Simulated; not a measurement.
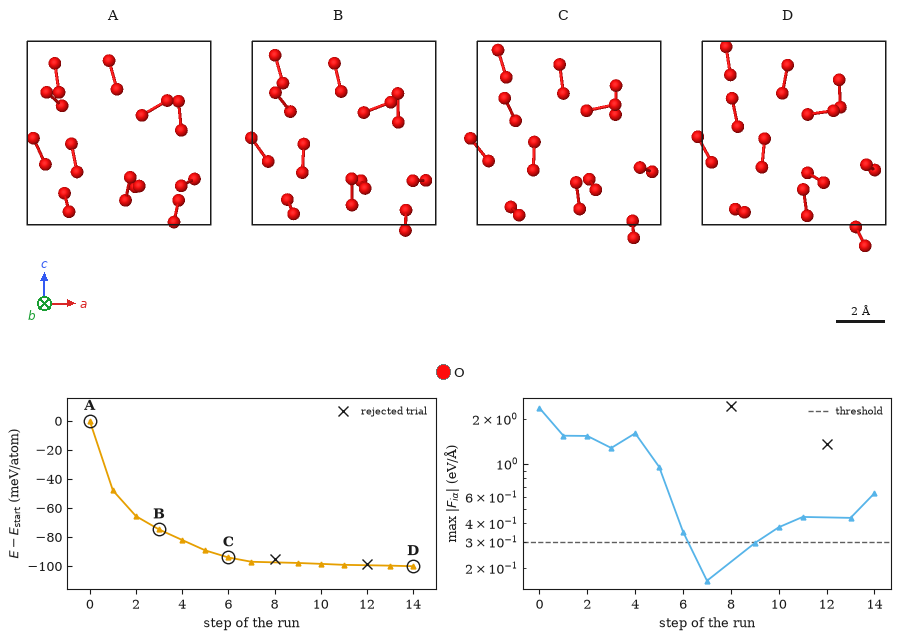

Frames of a relaxation of an amorphous cell of composition O, marked on the history of the run. Style: ball-and-stick. Shown: the cell of the calculation, along the b axis.

The cell holds 12 O2. The run prepares the start of a later molecular dynamics calculation, from a guessed geometry.

Theory: DFT PBE-D3(BJ), scalar-relativistic, plane waves, PAW.

Input file:
```yaml
accuracy: low
crystal:
  lattice:
    - [7.6699, 0.0, 0.0]
    - [0.0, 7.6699, 0.0]
    - [0.0, 0.0, 7.6699]
  atoms:
    - { symbol: O, position: [0.910936, 0.3893869, 0.2500855], spin: 1.0 }
    - { symbol: O, position: [0.8388116, 0.2487083, 0.2127119], spin: 1.0 }
    - { symbol: O, position: [0.445215, 0.6971849, 0.8952579], spin: 1.0 }
    - { symbol: O, position: [0.4882251, 0.6845265, 0.7391198], spin: 1.0 }
    - { symbol: O, position: [0.762527, 0.0473687, 0.6774579], spin: 1.0 }
    - { symbol: O, position: [0.624665, 0.0181069, 0.596668], spin: 1.0 }
    - { symbol: O, position: [0.6092678, 0.4979777, 0.2116127], spin: 1.0 }
    - { symbol: O, position: [0.5881971, 0.6589992, 0.2074564], spin: 1.0 }
    - { symbol: O, position: [0.1499111, 0.4881819, 0.8801714], spin: 1.0 }
    - { symbol: O, position: [0.1725415, 0.4577126, 0.7222199], spin: 1.0 }
    - { symbol: O, position: [0.0330852, 0.8035042, 0.4723885], spin: 1.0 }
    - { symbol: O, position: [0.0985217, 0.8450644, 0.32963], spin: 1.0 }
    - { symbol: O, position: [0.8239002, 0.48426, 0.6738596], spin: 1.0 }
    - { symbol: O, position: [0.8395216, 0.5165811, 0.5154283], spin: 1.0 }
    - { symbol: O, position: [0.2025546, 0.1312348, 0.1722135], spin: 1.0 }
    - { symbol: O, position: [0.2269203, 0.005874, 0.0718135], spin: 1.0 }
    - { symbol: O, position: [0.2401578, 0.574762, 0.441853], spin: 1.0 }
    - { symbol: O, position: [0.2706449, 0.5318669, 0.2881659], spin: 1.0 }
    - { symbol: O, position: [0.560825, 0.0966916, 0.2591423], spin: 1.0 }
    - { symbol: O, position: [0.5349951, 0.1967568, 0.1338069], spin: 1.0 }
    - { symbol: O, position: [0.8243162, 0.908606, 0.1338849], spin: 1.0 }
    - { symbol: O, position: [0.7990508, 0.8003739, 0.0154085], spin: 1.0 }
    - { symbol: O, position: [0.1055532, 0.0243585, 0.7222745], spin: 1.0 }
    - { symbol: O, position: [0.1892657, 0.1426232, 0.6488247], spin: 1.0 }
magnetization:
  spin_polarized: true
basis:
  ecutwfc: 420.0
kpoints:
  mp_grid: { grid: [1, 1, 1] }
hamiltonian:
  xc: pbe
  dispersion: d3bj
scf:
  occupations: { method: fermi_dirac, width: 0.02 }
  lower_state_search: "off"
relax:
  f_tol: 0.3
  max_steps: 15
  adjacent_minimum: "off"
```

Launched with:
```bash
dft run input.yaml --threads 1 --pin off --max-ram 3072MiB --backend cpu --events-out ev --progress --plain --runs-dir out
```

Q: Describe the path.

A: The relaxation stopped without meeting its thresholds, so the last structure isn't shown to be converged. It used up its limit of 15 steps. The largest moves, 1.20 Å, are those of O14 and O22. O22 goes along [2 0 −3]. The cell stays as it was. Some distances before and after: O11–O12 1.246 → 1.219 Å, O23–O24 1.246 → 1.226 Å. The energy falls by 100.0 meV per atom in 12 accepted moves (14 points after the start). The largest force component goes from 2.4 to 0.64 eV/Å. The line search rejected the trial steps at points 8, 12 of the run, counted from 0. The forces were under the threshold at step 7 (counted from 0), but the run went on from there. From step 0 to 3: O14 moves most (0.50 Å), energy −74.7 meV per atom. From step 3 to 6: O2 moves most (0.58 Å), energy −19.3 meV per atom. From step 6 to 14: O7 moves most (0.66 Å), energy −6.0 meV per atom.

```csv
step,"E − E(0), meV/atom","largest force component, eV/Å",note
0,0.00,2.3677,
1,-47.80,1.5447,
2,-65.53,1.5391,
3,-74.70,1.2781,
4,-81.93,1.6039,
5,-89.08,0.9551,
6,-93.97,0.3501,
7,-96.93,0.1644,
8,-95.33,2.4268,rejected
9,-97.73,0.2944,
10,-98.36,0.3756,
11,-99.04,0.4405,
12,-98.80,1.3626,rejected
13,-99.59,0.4341,
14,-100.00,0.6358,
```

Limits of the set-up: the program's low-accuracy preset was used; the periodic images lie only 7.7 Å apart, so the values are limited by the cell's size.

Cost: the PBE-D3(BJ) relaxation behind this (24 atoms in its input) lasted 65 s of wall time on one thread of Intel Xeon Platinum 8488C (Sapphire Rapids), with a peak memory of 0.63 GiB. The host was shared, so the time is rough. The program was a development build.
